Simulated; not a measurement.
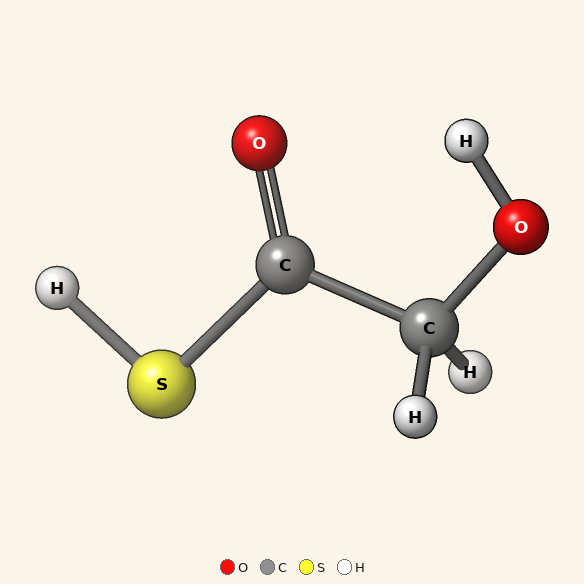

Starting geometry of the run.

Input file:

```yaml
crystal:
  periodic: [false, false, false]
  atoms:
    - {symbol: O, position_ang: [-0.604143, 1.389434, -0.287983]}
    - {symbol: C, position_ang: [-0.144105, 0.450119, 0.304419]}
    - {symbol: S, position_ang: [0.087705, 0.401162, 2.059962]}
    - {symbol: C, position_ang: [0.291909, -0.802535, -0.421644]}
    - {symbol: O, position_ang: [0.046043, -0.699948, -1.784257]}
    - {symbol: H, position_ang: [-0.388986, 1.642547, 2.245650]}
    - {symbol: H, position_ang: [1.361509, -0.954739, -0.218006]}
    - {symbol: H, position_ang: [-0.242999, -1.657630, 0.013422]}
    - {symbol: H, position_ang: [-0.318533, 0.185292, -1.928761]}
basis:
  gaussian: {orbitals: "6-31G*"}
magnetization: {spin_polarized: true, initial_magnetization: 0}
hamiltonian: {xc: {name: PBE}, dispersion: d4}
md: {timestep: 1 fs, n_steps: 30, ensemble: nvt_nose_hoover, temperature: 300, initial_velocities: maxwell_boltzmann, seed: 291}
```

It was started with:

```sh
dft run in.yaml --threads 2 --pin off --events-out ev --progress --plain --max-ram 4352MiB
```

What the program printed (its end):

```
mean field -17055.92252850 eV, -626.7935920030 hartree, gradient 1.5e-5 eV, S^2 0.000000; 1 other end points of the search recorded, 0 dependent functions left out
the calculation of the forces begins
reference -17055.92255264 eV, -626.7935928899 hartree; 24, 24 occupied and 63, 63 virtual orbitals, 990 factors
md step    30: t =    30.00 fs  T =   208.0 K  F+E_penalty+E_count = -17056.09968220 eV  E_kin = 0.188208 eV  conserved = -17055.91685521 eV  (34 SCF iters, 3 dispersion substeps)
Total energy: -17056.09970633 eV, -626.8001031680 hartree
Atom 0 at    -0.590985     1.472770    -0.310947 Å, force     0.343821    -1.545922     0.527140 eV/Å
Atom 1 at    -0.152721     0.475227     0.277308 Å, force     0.158395     1.049527    -0.130141 eV/Å
Atom 2 at     0.071283     0.386560     2.105299 Å, force     0.025728    -0.410066    -0.399297 eV/Å
Atom 3 at     0.366055    -0.800576    -0.466009 Å, force    -1.191304    -0.128389     1.220287 eV/Å
Atom 4 at     0.012495    -0.767848    -1.810595 Å, force    -0.590029     0.628416    -0.316231 eV/Å
Atom 5 at    -0.362793     1.625734     2.445664 Å, force    -0.061275     0.131898    -0.330386 eV/Å
Atom 6 at     1.450005    -0.839840    -0.333824 Å, force     0.569236     0.083127     0.028406 eV/Å
Atom 7 at    -0.039841    -1.716861     0.102222 Å, force     0.221097     0.781846    -0.621282 eV/Å
Atom 8 at    -0.571294     0.043309    -1.909515 Å, force     0.524332    -0.590438     0.021504 eV/Å
Dipole moment:     0.005255     0.039405     0.310500 e Å
```

The run converged.

Time and hardware: the run behind this (9 atoms in its input) took 63 s of wall time on 2 threads of Arm Neoverse V2. The host was shared, so the time is rough. The program was a development build.
